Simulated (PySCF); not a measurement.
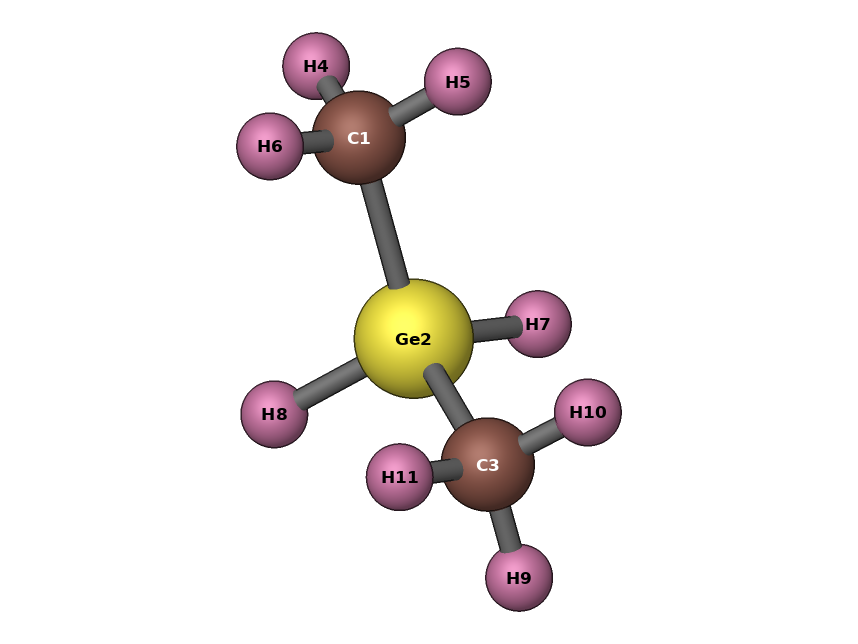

The questions are on isotropic NMR shieldings of the H atoms. Computed geometry: PBE0-D3(BJ)/def2-SVP optimisation. No frequency run is at hand to confirm it as a minimum. Method: GIAO ωB97X-D/pcSseg-1 NMR shielding, non-relativistic, IEF-PCM chloroform (PySCF 2.14.0).

List the isotropic NMR shieldings of the H atoms.

| atom | σ (ppm) |
| --- | --- |
| H4 | 31.08 |
| H5 | 31.13 |
| H6 | 31.13 |
| H7 | 27.46 |
| H8 | 27.46 |
| H9 | 31.08 |
| H10 | 31.13 |
| H11 | 31.13 |

The wB97X-D/pcSseg-1 NMR shielding run behind this (11 atoms in its input) took 7.5 s on one thread of Arm Neoverse V2, with a peak memory of 0.7 GiB. The host was shared with other jobs, which can slow a run.
